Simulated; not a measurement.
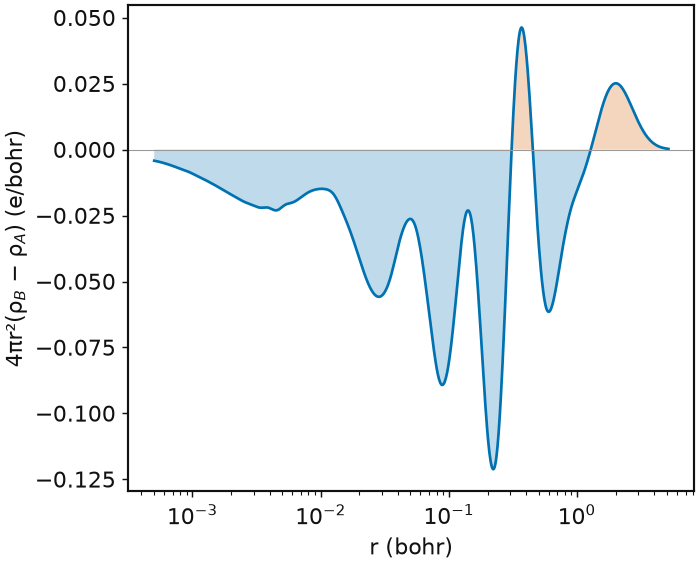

The fermium ion Fm²⁺ in [Rn] 5f12 (high spin) was computed by two methods: Slater X-alpha with alpha = 0.667; Slater X-alpha with alpha = 0.683. Both runs are scalar-relativistic, spin-polarised and spherical. Computed with the in-house radial solver.

The plot shows the radial density of run B less that of run A; on the logarithmic r axis, areas aren't charges.

A is Slater X-alpha with alpha = 0.683 and B is Slater X-alpha with alpha = 0.667.

Where does the charge move between the methods?

Answer. B holds 0.042 electrons more than A where the difference is positive (most at r = 0.37 bohr) and as many fewer where it is negative (most at r = 0.22 bohr), out of 98 electrons.

Of two timed runs behind this, the shorter took 0.42 s of wall time and the longer 0.43 s, on one thread (processor not recorded).
